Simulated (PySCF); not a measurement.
**Single-point calculation, with input and output: SiH$_{4}$O$_{2}$**

The run: single-point calculation of SiH$_{4}$O$_{2}$ (Si(OH)2H2). Method and program: CCSD/cc-pVDZ, RHF (PySCF 2.14.0).

A bond length was changed on purpose from its optimised value.

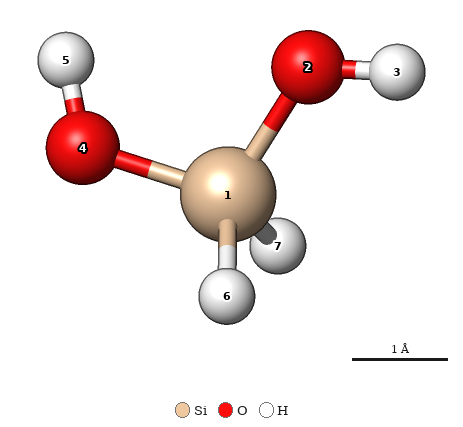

*The structure (ball-and-stick view, seen at a tilt; atoms are numbered from 1 in the order of the input).*

Bond lengths as drawn: H–O 0.95 Å, H–Si 1.46 to 1.60 Å and O–Si 1.62 to 1.63 Å.

Input file (calc.py):
```python
from pyscf import gto, cc

mol = gto.M(
    atom='''
Si
O 1 1.633853
H 2 0.950825 1 120.48613
O 1 1.617015 2 105.49765 3 179.03303
H 4 0.953578 1 119.40987 2 20.80835
H 1 1.601441 4 106.20457 5 139.53799
H 1 1.461658 6 113.15581 4 -121.66999
''',
    basis='cc-pvdz',
    verbose=3,
    max_memory=1860,
    spin=0,
)

mf = mol.RHF()
mf.kernel()

mycc = cc.CCSD(mf, frozen=7)
mycc.kernel()
e_final = mycc.e_tot
print(f'total energy: {e_final:.8f} hartree')
mf.analyze()
```

Command:
```bash
OMP_NUM_THREADS=1 python calc.py
```

What the program printed:
```
converged SCF energy = -441.064259640986
E(CCSD) = -441.5654397144281  E_corr = -0.5011800734422877
total energy: -441.56543971 hartree
**** MO energy ****
MO #1   energy= -68.8343745899595  occ= 2
MO #2   energy= -20.5609854362238  occ= 2
MO #3   energy= -20.5527103978276  occ= 2
MO #4   energy= -6.17514279170809  occ= 2
MO #5   energy= -4.28359484765483  occ= 2
MO #6   energy= -4.28219496877234  occ= 2
MO #7   energy= -4.28027706429229  occ= 2
MO #8   energy= -1.36253517627967  occ= 2
MO #9   energy= -1.3338285486822   occ= 2
MO #10  energy= -0.777072067910103 occ= 2
MO #11  energy= -0.711560188241234 occ= 2
MO #12  energy= -0.616999997943033 occ= 2
MO #13  energy= -0.575297392417314 occ= 2
MO #14  energy= -0.545286988420896 occ= 2
MO #15  energy= -0.517514067199095 occ= 2
MO #16  energy= -0.509381596449921 occ= 2
MO #17  energy= -0.432120403961251 occ= 2
MO #18  energy= 0.166264009557167  occ= 0
MO #19  energy= 0.182536291507386  occ= 0
MO #20  energy= 0.200897129862702  occ= 0
MO #21  energy= 0.241738739675333  occ= 0
MO #22  energy= 0.270506590992838  occ= 0
MO #23  energy= 0.288427520674521  occ= 0
MO #24  energy= 0.413416020601794  occ= 0
MO #25  energy= 0.468229860782736  occ= 0
MO #26  energy= 0.535171920307972  occ= 0
MO #27  energy= 0.558676449359475  occ= 0
MO #28  energy= 0.595066042740925  occ= 0
MO #29  energy= 0.601663181115196  occ= 0
MO #30  energy= 0.611973215584821  occ= 0
MO #31  energy= 0.689440458842317  occ= 0
MO #32  energy= 0.873716668390473  occ= 0
MO #33  energy= 0.911989509018776  occ= 0
MO #34  energy= 0.988227791587482  occ= 0
MO #35  energy= 1.01622935091623   occ= 0
MO #36  energy= 1.10185837874155   occ= 0
MO #37  energy= 1.25497032979518   occ= 0
MO #38  energy= 1.28040865934948   occ= 0
MO #39  energy= 1.33935991217187   occ= 0
MO #40  energy= 1.35967847389233   occ= 0
MO #41  energy= 1.39936015962663   occ= 0
MO #42  energy= 1.48019878948052   occ= 0
MO #43  energy= 1.54359805376754   occ= 0
MO #44  energy= 1.57115586035694   occ= 0
MO #45  energy= 1.65901531249471   occ= 0
MO #46  energy= 1.68643601602659   occ= 0
MO #47  energy= 1.72312528970902   occ= 0
MO #48  energy= 1.74687148775087   occ= 0
MO #49  energy= 1.78659827396073   occ= 0
MO #50  energy= 1.85846062260203   occ= 0
MO #51  energy= 2.07734917061311   occ= 0
MO #52  energy= 2.13215980699351   occ= 0
MO #53  energy= 2.21303686105454   occ= 0
MO #54  energy= 2.29420969495476   occ= 0
MO #55  energy= 2.47558984114292   occ= 0
MO #56  energy= 2.48717827457082   occ= 0
MO #57  energy= 3.04707198758053   occ= 0
MO #58  energy= 3.08101503990163   occ= 0
MO #59  energy= 3.15395869858838   occ= 0
MO #60  energy= 3.2230664061725    occ= 0
MO #61  energy= 3.29917907558889   occ= 0
MO #62  energy= 3.3095679279321    occ= 0
MO #63  energy= 3.46951858925448   occ= 0
MO #64  energy= 3.49414619970442   occ= 0
MO #65  energy= 4.03800929654278   occ= 0
MO #66  energy= 4.05649627396754   occ= 0
 ** Mulliken atomic charges  **
charge of    0Si =      1.22739
charge of    1O =     -0.78233
charge of    2H =      0.34070
charge of    3O =     -0.77669
charge of    4H =      0.34491
charge of    5H =     -0.16994
charge of    6H =     -0.18404
Dipole moment(X, Y, Z, Debye):  1.41735, -0.73892,  1.04535
```

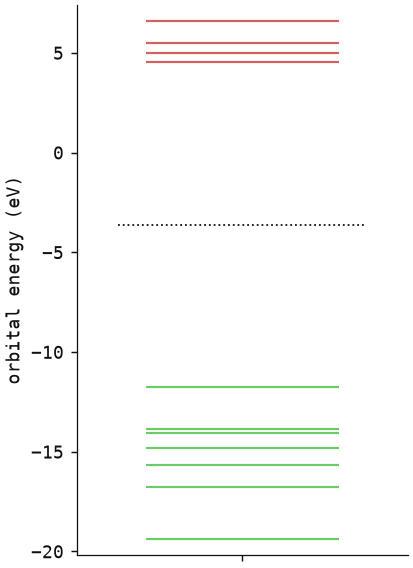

*Orbital energies near the frontier (SCF reference); the dotted line parts filled from empty levels, and levels within 0.02 eV of each other stand side by side.*

Highest filled −11.76 eV, lowest empty 4.52 eV, 16.28 eV apart.

Summary:

- outcome: converged
- total energy: −441.565440 hartree
- SCF energy: −441.064260 hartree
- correlation energy: −0.501180 hartree
- basis functions: 66
- T1 diagnostic: 0.011
- HOMO of the SCF reference: −11.76 eV
- LUMO of the SCF reference: 4.52 eV
- hardware: 1 thread of AMD EPYC (Zen 3), 192 GiB of memory available, shared host
- wall time: 3 s
- peak memory: 0.21 GiB
